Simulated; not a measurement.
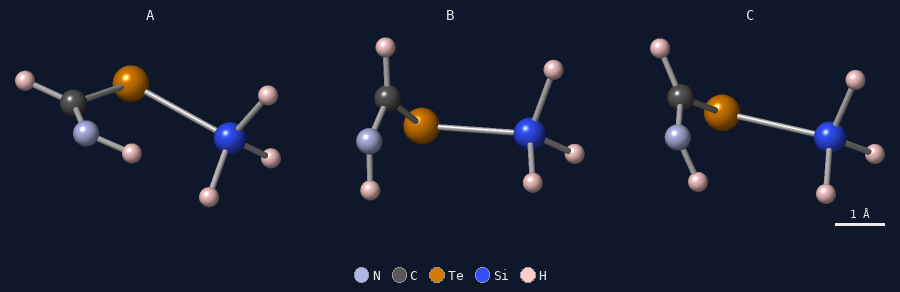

3 geometries from one relaxation of CH$_{5}$NSiTe (coarse preliminary run), in shuffled order. A ball-and-stick model, seen at a tilt.

The start comes from a force field.

Method: RKS PBE-D4/def2-SVP. Set-up: force threshold 0.03 eV/Å; at most 200 steps.

### Put them in the order of the run, from the start to the converged end.

B, C, A. They are steps 0, 18, 32, at +0.551 eV, +0.090 eV relative to the last. The largest moves after the best rigid fit, 1.54 Å, are those of H atoms. By element the largest moves are H 1.54 Å, Te 0.90 Å, N 0.42 Å, C 0.34 Å, Si 0.11 Å. Some distances before and after: Si–Te 2.391 → 2.516 Å, C–Te 2.105 → 2.199 Å, H–Si 1.462 → 1.501 Å, H–Si 1.531 → 1.504 Å. Among the angles between lasting bonds that change: N–C–Te 118.2° → 132.0°, Te–C–H 120.6° → 108.4°, C–N–H 126.3° → 115.0°. Among other motions, groups turn about C–Te by about 90°, Si–Te by about 25°. The energy falls by 0.551 eV in 25 accepted moves (32 points after the start). Largest force component: 2.3 eV/Å at the start, 0.018 eV/Å at the end. The line search rejected the trial steps at points 2, 9, 11, 16, 25, 27, 31 of the run, counted from 0. The run took 30 s on 4 threads of Arm Neoverse V2, on a shared host.
